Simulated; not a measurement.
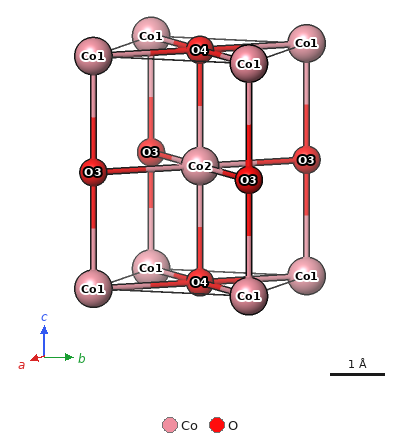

The input geometry (ball-and-stick view of the cell of the calculation, seen slightly off an axis; atoms are numbered from 1 in the order of the input). Near neighbours in the crystal (not all of them lie inside the picture): Co has 6 O at 2.18 Å; O has 6 Co at 2.18 Å.

# Run report: CoO, geometry relaxation (part 1 of 3)

- system: CoO (Fm-3m, 4 atoms in the cell)
- method: DFT with PBE, PAW plane waves, Ueff = 6.16 eV on Co d, spin-polarised

The structure is a generated one, with these elements put on the sites of a known structure type; it need not be a known phase. Figures and captions count atoms from 1; the log counts them from 0 in places.

Log:
```
Co: projections on atomic orbitals take those of the free atom [Ne] 3s2 3p6 3d7 4s2, of charge +0.00 (hamiltonian.pseudopotentials.projection_atoms); the dataset's partial waves leave at most 1.4e-6 of an orbital's norm unspanned inside its sphere
O: projections on atomic orbitals take those of the free atom [He] 2s2 2p4, of charge +0.00 (hamiltonian.pseudopotentials.projection_atoms); the dataset's partial waves leave at most 1.9e-8 of an orbital's norm unspanned inside its sphere
Engine: dft, x86_64-unknown-linux-gnu
Pseudopotentials: kind: paw
Pseudopotential: Co, paw, valence charge 17, recommended cutoff 420 eV (normal), Co.paw
Pseudopotential: O, paw, valence charge 6, recommended cutoff 420 eV (normal), O.paw
Functional definition: PBE
  parameter kappa = 0.804
  parameter beta = 0.06672455060314922
  exchange = pbe_x(kappa = kappa, mu = beta*pi^2/3)
  correlation = pbe_c(beta = beta)
Crystal: 4 atoms, lattice volume = 41.416 Å³
Basis set: ecut = 420 eV, 823 PW (Γ), exchange–correlation on 48×48×60 points (8 copies of the dense FFT grid, shifted against one another)
Bands: 31, of which v1, the nominal top of the filled ones, is band 23 counted from 1 (22 counted from 0)
Symmetry: 32 space group operations
Space group: Fm-3m (ITA 225), of the structure as read, at distance tolerance 3.5e-5 Å
Magnetic group: BNS 225.116 (UNI 1618), of the structure as read, at distance tolerance 3.5e-5 Å
k-points: 30 of 144
Non-local potential: Co, projectors of the file, l = 0: 3, l = 1: 2, l = 2: 3, l = 3: 1
Non-local potential: O, projectors of the file, l = 0: 2, l = 1: 2, l = 2: 1
PAW form: soft (Blöchl's): semilocal exchange-correlation on the pseudo side does not see the compensation charge
PAW one-centre angular grid: Co, 590 points (default); XC on 64 Gauss nodes
PAW one-centre angular grid: O, 110 points (default); XC on 64 Gauss nodes
Initial density: superposition of atomic densities (chi_scale 0.1, normalization cell, long waves kept (reshape's long-wave potential 0.00 eV rms))
Starting moments: Σ|m| = 5.4 μB on 2 of 4 sites
Initial wavefunctions: pseudopotential atomic-orbital guess
Functional: x = pbe(κ = 0.804, μ = 0.2195149727645171), c = pbe(β = 0.06672455060314922)
SCF iter   1: F=—  HF=-11380.870664 eV  |F-HF|=—  |Δ(HF+E_count)|=         —  Δρ=3.51e-1 (↑1.27e-1 ↓3.51e-1)  dr2=7.29e1  dr2_m=6.25e0  M=2.841 μB ∫|m|=2.841 μB  β_m=0.30  ethr=3.10e-3  ⟨swp⟩=5.4  Hψ=6457  notcnv=0
preconditioner: auto → Kerker (q_TF=auto, 2.776 Å⁻¹)  [metal: Δε(μ)=0.009 eV  Ē_g=12.159 eV  σ=0.100 eV  W_gap=0.02  n_scr=14 (ndim 8)  ℏωp=31.6 eV  f_vac=0.000  D(μ)=6.44/eV (n_scr^D=106)]
spin=Collinear: Kerker preconditioning applied to the charge; magnetization (m = ρ↑ − ρ↓) channel mixes plain (no charge-response kernel on spin).
SCF iter   2: F=—  HF=-11377.383621 eV  |F-HF|=—  |Δ(HF+E_count)|=    3.49e0  Δρ=1.42e-1 (↑7.05e-2 ↓1.42e-1)  dr2=5.45e0  dr2_m=2.31e0  M=6.004 μB ∫|m|=6.011 μB  β_m=1.00  ethr=3.10e-3  ⟨swp⟩=3.0  Hψ=4765  notcnv=0  defer=59
SCF iter   3: F=—  HF=-11377.385664 eV  |F-HF|=—  |Δ(HF+E_count)|=   2.04e-3  Δρ=4.41e-2 (↑4.41e-2 ↓4.24e-2)  dr2=1.48e0  dr2_m=1.11e-2  M=6.000 μB ∫|m|=6.016 μB  β_m=1.00  ethr=3.10e-3  ⟨swp⟩=3.0  Hψ=4184  notcnv=0  defer=50
SCF iter   4: F=—  HF=-11378.222354 eV  |F-HF|=—  |Δ(HF+E_count)|=   8.37e-1  Δρ=6.57e-2 (↑2.84e-2 ↓6.57e-2)  dr2=1.99e0  dr2_m=3.62e-1  M=5.314 μB ∫|m|=5.335 μB  β_m=0.30  ethr=3.10e-3  ⟨swp⟩=2.3  Hψ=3609  notcnv=0  defer=73
Mixer restart at iter 4: flushing history
spin-set hold released at iteration 4 (site moments contracting): the magnetisation degrees of freedom join the quasi-Newton model from the next iteration; the mixer history was flushed
SCF iter   5: F=—  HF=-11378.383751 eV  |F-HF|=—  |Δ(HF+E_count)|=   1.61e-1  Δρ=1.54e-2 (↑9.59e-3 ↓1.54e-2)  dr2=1.20e-1  dr2_m=8.72e-3  M=5.877 μB ∫|m|=5.900 μB  β_m=0.31  ethr=3.10e-3  ⟨swp⟩=2.4  Hψ=3139  notcnv=0  defer=99
SCF iter   6: F=—  HF=-11380.588708 eV  |F-HF|=—  |Δ(HF+E_count)|=         —  Δρ=4.48e-2 (↑6.42e-3 ↓4.48e-2)  dr2=1.96e-1  dr2_m=1.97e-1  M=5.991 μB ∫|m|=6.014 μB  β_m=1.00  ethr=2.62e-4  ⟨swp⟩=2.0  Hψ=2384  notcnv=0  defer=98
Mixer restart at iter 6: flushing history
SCF iter   7: F=—  HF=-11379.541431 eV  |F-HF|=—  |Δ(HF+E_count)|=    1.05e0  Δρ=1.47e-2 (↑4.11e-3 ↓1.47e-2)  dr2=1.23e-1  dr2_m=1.89e-2  M=5.999 μB ∫|m|=6.029 μB  β_m=0.31  ethr=1.09e-4  ⟨swp⟩=2.0  Hψ=3769  notcnv=0  defer=121
SCF iter   8: F=—  HF=-11379.525425 eV  |F-HF|=—  |Δ(HF+E_count)|=   1.60e-2  Δρ=7.63e-3 (↑3.88e-3 ↓7.63e-3)  dr2=3.38e-2  dr2_m=7.18e-3  M=5.996 μB ∫|m|=6.025 μB  β_m=0.49  ethr=1.09e-4  ⟨swp⟩=1.9  Hψ=2496  notcnv=0  defer=120
SCF iter   9: F=—  HF=-11379.518179 eV  |F-HF|=—  |Δ(HF+E_count)|=   7.25e-3  Δρ=2.41e-3 (↑1.98e-3 ↓2.41e-3)  dr2=5.11e-3  dr2_m=5.41e-4  M=5.993 μB ∫|m|=6.020 μB  β_m=0.59  ethr=7.34e-5  ⟨swp⟩=2.2  Hψ=2152  notcnv=0  defer=122
Mixer restart at iter 9: flushing history
SCF iter  10: F=—  HF=-11388.222595 eV  |F-HF|=—  |Δ(HF+E_count)|=         —  Δρ=1.34e-1 (↑1.82e-3 ↓1.34e-1)  dr2=1.48e0  dr2_m=1.72e0  M=6.000 μB ∫|m|=6.006 μB  β_m=1.00  ethr=1.11e-5  ⟨swp⟩=2.6  Hψ=2864  notcnv=0  defer=122
Mixer restart at iter 10: flushing history
SCF iter  11: F=—  HF=-11381.766398 eV  |F-HF|=—  |Δ(HF+E_count)|=    6.46e0  Δρ=1.18e-2 (↑8.28e-3 ↓1.18e-2)  dr2=9.15e-2  dr2_m=3.60e-3  M=6.000 μB ∫|m|=6.001 μB  β_m=0.59  ethr=1.09e-4  ⟨swp⟩=3.1  Hψ=4382  notcnv=0  defer=129
SCF iter  12: F=—  HF=-11381.752654 eV  |F-HF|=—  |Δ(HF+E_count)|=   1.37e-2  Δρ=5.51e-3 (↑5.06e-3 ↓5.51e-3)  dr2=2.65e-2  dr2_m=7.90e-4  M=6.000 μB ∫|m|=6.000 μB  β_m=0.74  ethr=1.09e-4  ⟨swp⟩=2.1  Hψ=3372  notcnv=0  defer=130
SCF iter  13: F=—  HF=-11381.751079 eV  |F-HF|=—  |Δ(HF+E_count)|=   1.57e-3  Δρ=3.36e-3 (↑2.73e-3 ↓3.36e-3)  dr2=1.03e-2  dr2_m=2.08e-4  M=6.000 μB ∫|m|=6.000 μB  β_m=0.69  ethr=5.75e-5  ⟨swp⟩=2.2  Hψ=3010  notcnv=0  defer=130
SCF iter  14: F=—  HF=-11381.748791 eV  |F-HF|=—  |Δ(HF+E_count)|=   2.29e-3  Δρ=6.78e-4 (↑5.72e-4 ↓6.78e-4)  dr2=4.08e-4  dr2_m=5.78e-6  M=6.000 μB ∫|m|=6.000 μB  β_m=0.84  ethr=2.23e-5  ⟨swp⟩=2.3  Hψ=2890  notcnv=0  defer=130
SCF iter  15: F=—  HF=-11381.748954 eV  |F-HF|=—  |Δ(HF+E_count)|=   1.63e-4  Δρ=1.66e-4 (↑1.15e-4 ↓1.66e-4)  dr2=2.06e-5  dr2_m=5.95e-7  M=6.000 μB ∫|m|=6.000 μB  β_m=0.92  ethr=8.88e-7  ⟨swp⟩=2.6  Hψ=2739  notcnv=0  defer=130
SCF iter  16: F=—  HF=-11381.748964 eV  |F-HF|=—  |Δ(HF+E_count)|=   9.88e-6  Δρ=6.79e-5 (↑6.79e-5 ↓5.21e-5)  dr2=3.29e-6  dr2_m=6.29e-8  M=6.000 μB ∫|m|=6.000 μB  β_m=0.80  ethr=4.48e-8  ⟨swp⟩=2.0  Hψ=2619  notcnv=0  defer=130
SCF iter  17: F=—  HF=-11381.748963 eV  |F-HF|=—  |Δ(HF+E_count)|=         —  Δρ=1.77e-5 (↑1.70e-5 ↓1.77e-5)  dr2=1.56e-7  dr2_m=4.37e-9  M=6.000 μB ∫|m|=6.000 μB  β_m=1.00  ethr=7.15e-9  ⟨swp⟩=2.0  Hψ=2810  notcnv=0  defer=130
Mixer restart at iter 17: flushing history
SCF iter  18: F=—  HF=-11376.317410 eV  |F-HF|=—  |Δ(HF+E_count)|=         —  Δρ=6.55e-2 (↑4.23e-6 ↓6.55e-2)  dr2=6.88e-1  dr2_m=4.07e-1  M=6.000 μB ∫|m|=6.010 μB  ethr=1.09e-4  ⟨swp⟩=1.6  Hψ=2252  notcnv=0  defer=130
Mixer restart at iter 18: flushing history
SCF iter  19: F=—  HF=-11381.748963 eV  |F-HF|=—  |Δ(HF+E_count)|=         —  Δρ=2.10e-5 (↑1.81e-5 ↓2.10e-5)  dr2=2.01e-7  dr2_m=4.39e-9  M=6.000 μB ∫|m|=6.000 μB  β_m=0.80  ethr=3.38e-10  ⟨swp⟩=4.2  Hψ=5860  notcnv=0  defer=30
SCF iter  20: F=—  HF=-11381.748963 eV  |F-HF|=—  |Δ(HF+E_count)|=   1.61e-7  Δρ=5.31e-6 (↑4.81e-6 ↓5.31e-6)  dr2=2.04e-8  dr2_m=1.45e-9  M=6.000 μB ∫|m|=6.000 μB  β_m=0.88  ethr=3.38e-10  ⟨swp⟩=2.0  Hψ=3699  notcnv=0  defer=29
iter 21 did not close the SCF: its close was put off until two iterations running show no level that it waits for move by more than its bar (scf_convergence_deferred on its scf_iter line)
SCF iter  21: F=-11381.748963 eV  HF=-11381.748963 eV  |F-HF|=2.88e-8  |Δ(HF+E_count)|=   2.66e-8  Δρ=7.06e-6 (↑6.16e-6 ↓7.06e-6)  dr2=3.64e-8  dr2_m=2.79e-10  M=6.000 μB ∫|m|=6.000 μB  β_m=0.83  ethr=4.43e-11  ⟨swp⟩=5.1  Hψ=6638  notcnv=0
SCF iter  22: F=-11381.748963 eV  HF=-11381.748963 eV  |F-HF|=3.80e-10  |Δ(HF+E_count)|=   5.27e-9  Δρ=1.25e-6 (↑1.25e-6 ↓1.18e-6)  dr2=9.64e-10  dr2_m=5.97e-12  M=6.000 μB ∫|m|=6.000 μB  ethr=4.43e-11  ⟨swp⟩=1.6  Hψ=5325  notcnv=0
SCF 1 converged in 22 iterations: F = -11381.748963 eV  dr2 = 9.64e-10
  greatest PAW one-centre occupation: 1.004 electrons in one spin orbital (limit 2), on the Co atom at site 1 (counted from 0), in its partial waves of l = 1
relax step   1: F+E_penalty+E_count = -11381.74896349 eV  Δ(F+E_penalty+E_count) = +0.000e0 eV  max|allowed force component| = 2.169e-29 eV/Å  Δτ_max = 0.0000 Å  P = -1.105 GPa  Ω = 41.416 Å³  (22 SCF iters, dr2 threshold 1.00e-7 eV, accepted)
Crystal: 4 atoms, lattice volume = 41.240 Å³
Basis set: ecut = 420 eV, 807 PW (Γ), exchange–correlation on 48×48×60 points (8 copies of the dense FFT grid, shifted against one another)
Initial density: handed on by an earlier stage of this run
Starting moments: Σ|m| = 5.4 μB on 2 of 4 sites; this step starts from the density that it was given
Initial wavefunctions: those handed on with the density
iter 1 solved again at ethr=3.55e-6 eV; its pass at ethr=3.10e-3 eV (dr2=1.63e-3 eV) is discarded
SCF iter   1: F=—  HF=-11381.774302 eV  |F-HF|=—  |Δ(HF+E_count)|=         —  Δρ=2.65e-3 (↑1.07e-3 ↓2.65e-3)  dr2=1.67e-3  dr2_m=5.07e-4  M=6.000 μB ∫|m|=6.000 μB  β_m=0.30  ethr=3.55e-6  ⟨swp⟩=1.1  Hψ=8280  notcnv=0
preconditioner: auto → none  [insulator: Δε(μ)=1.358 eV  Ē_g=13.202 eV  σ=0.100 eV  W_gap=1.00  n_scr=14 (ndim 8)  ℏωp=31.7 eV  f_vac=0.000  D(μ)=0.00/eV (n_scr^D=0)  ε∞_Penn≈6.8]
SCF iter   2: F=—  HF=-11381.774396 eV  |F-HF|=—  |Δ(HF+E_count)|=   9.42e-5  Δρ=1.68e-3 (↑5.54e-4 ↓1.68e-3)  dr2=3.82e-4  dr2_m=2.59e-4  M=6.000 μB ∫|m|=6.000 μB  β_m=0.41  ethr=3.55e-6  ⟨swp⟩=2.2  Hψ=2588  notcnv=0
SCF iter   3: F=—  HF=-11381.774711 eV  |F-HF|=—  |Δ(HF+E_count)|=   3.15e-4  Δρ=8.57e-4 (↑2.06e-4 ↓8.57e-4)  dr2=1.38e-4  dr2_m=6.33e-5  M=6.000 μB ∫|m|=6.000 μB  β_m=0.44  ethr=8.31e-7  ⟨swp⟩=2.9  Hψ=3025  notcnv=0
SCF iter   4: F=—  HF=-11381.774799 eV  |F-HF|=—  |Δ(HF+E_count)|=   8.76e-5  Δρ=1.77e-4 (↑1.14e-4 ↓1.77e-4)  dr2=1.02e-5  dr2_m=3.90e-6  M=6.000 μB ∫|m|=6.000 μB  β_m=0.43  ethr=3.00e-7  ⟨swp⟩=2.6  Hψ=2970  notcnv=0
SCF iter   5: F=—  HF=-11381.774806 eV  |F-HF|=—  |Δ(HF+E_count)|=   7.15e-6  Δρ=4.38e-5 (↑4.38e-5 ↓3.59e-5)  dr2=4.81e-7  dr2_m=3.65e-7  M=6.000 μB ∫|m|=6.000 μB  β_m=0.67  ethr=2.23e-8  ⟨swp⟩=2.5  Hψ=2851  notcnv=0
SCF iter   6: F=-11381.774806 eV  HF=-11381.774806 eV  |F-HF|=4.17e-9  |Δ(HF+E_count)|=   6.97e-7  Δρ=4.12e-6 (↑3.37e-6 ↓4.12e-6)  dr2=1.27e-9  dr2_m=4.68e-9  M=6.000 μB ∫|m|=6.000 μB  ethr=8.70e-10  ⟨swp⟩=5.0  Hψ=7449  notcnv=0
SCF 2 converged in 6 iterations: F = -11381.774806 eV  dr2 = 1.27e-9
relax step   2: F+E_penalty+E_count = -11381.77480646 eV  Δ(F+E_penalty+E_count) = -2.584e-2 eV  max|allowed force component| = 9.392e-30 eV/Å  Δτ_max = 0.0000 Å  P = -0.435 GPa  Ω = 41.240 Å³  energy of the carried Pulay correction = +7.282e-4 eV  (6 SCF iters, dr2 threshold 4.00e-7 eV, accepted)
[... from here on the SCF iterations and repeated set-up lines of each step are left out, up to the last step ...]
SCF 3 converged in 6 iterations: F = -11381.804748 eV  dr2 = 1.01e-8
relax step   3: F+E_penalty+E_count = -11381.80474794 eV  Δ(F+E_penalty+E_count) = -2.994e-2 eV  max|allowed force component| = 9.664e-30 eV/Å  Δτ_max = 0.0000 Å  P = -0.487 GPa  Ω = 41.386 Å³  energy of the carried Pulay correction = -1.235e-4 eV  (6 SCF iters, dr2 threshold 4.00e-7 eV, accepted)
SCF 4 converged in 5 iterations: F = -11381.805556 eV  dr2 = 1.30e-8
relax step   4: F+E_penalty+E_count = -11381.80555590 eV  Δ(F+E_penalty+E_count) = -8.080e-4 eV  max|allowed force component| = 1.294e-29 eV/Å  Δτ_max = 0.0000 Å  P = +0.096 GPa  Ω = 41.245 Å³  energy of the carried Pulay correction = +5.102e-4 eV  (5 SCF iters, dr2 threshold 4.00e-7 eV, accepted)
SCF 5 converged in 4 iterations: F = -11381.805467 eV  dr2 = 1.49e-8
relax step   5: F+E_penalty+E_count = -11381.80546677 eV  Δ(F+E_penalty+E_count) = +8.913e-5 eV  max|allowed force component| = 1.849e-29 eV/Å  Δτ_max = 0.0000 Å  P = +0.001 GPa  Ω = 41.267 Å³  energy of the carried Pulay correction = +4.139e-4 eV  (4 SCF iters, dr2 threshold 3.14e-8 eV, accepted)
SCF 6 converged in 7 iterations: F = -11381.807862 eV  dr2 = 9.78e-12
relax step   6: F+E_penalty+E_count = -11381.80786187 eV  Δ(F+E_penalty+E_count) = -2.395e-3 eV  max|allowed force component| = 4.925e-29 eV/Å  Δτ_max = 0.0000 Å  P = +0.117 GPa  Ω = 41.267 Å³  stress off target by 5.29e-1 GPa  SCF on the basis re-selected at this cell (its energy is not comparable with the rows above)  (7 SCF iters)
SCF 7 converged in 5 iterations: F = -11381.807849 eV  dr2 = 2.75e-8
relax step   7: F+E_penalty+E_count = -11381.80784911 eV  Δ(F+E_penalty+E_count) = +1.276e-5 eV  max|allowed force component| = 2.770e-28 eV/Å  Δτ_max = 0.0000 Å  P = +0.024 GPa  Ω = 41.313 Å³  energy of the carried Pulay correction = -2.294e-4 eV  (5 SCF iters, dr2 threshold 4.00e-7 eV, accepted)
SCF 8 converged in 6 iterations: F = -11381.808112 eV  dr2 = 2.52e-11
relax step   8: F+E_penalty+E_count = -11381.80811197 eV  Δ(F+E_penalty+E_count) = -2.629e-4 eV  max|allowed force component| = 2.623e-28 eV/Å  Δτ_max = 0.0000 Å  P = +0.034 GPa  Ω = 41.313 Å³  stress off target by 8.70e-2 GPa  SCF on the basis re-selected at this cell (its energy is not comparable with the rows above)  (6 SCF iters)
SCF 9 converged in 4 iterations: F = -11381.808060 eV  dr2 = 9.84e-9
relax step   9: F+E_penalty+E_count = -11381.80806028 eV  Δ(F+E_penalty+E_count) = +5.169e-5 eV  max|allowed force component| = 2.016e-28 eV/Å  Δτ_max = 0.0000 Å  P = +0.002 GPa  Ω = 41.325 Å³  energy of the carried Pulay correction = -5.650e-5 eV  (4 SCF iters, dr2 threshold 1.89e-8 eV, accepted)
SCF 10 converged in 4 iterations: F = -11381.808099 eV  dr2 = 1.56e-11
```

Run time: the run behind this (4 atoms in its input) took 4.6 min of wall time on one thread (processor not recorded). Launch command: `dft run input.yaml --threads 1 --pin off --max-ram 2560MiB --backend cpu --events-out ev --progress --plain --runs-dir out`. The program was a development build.
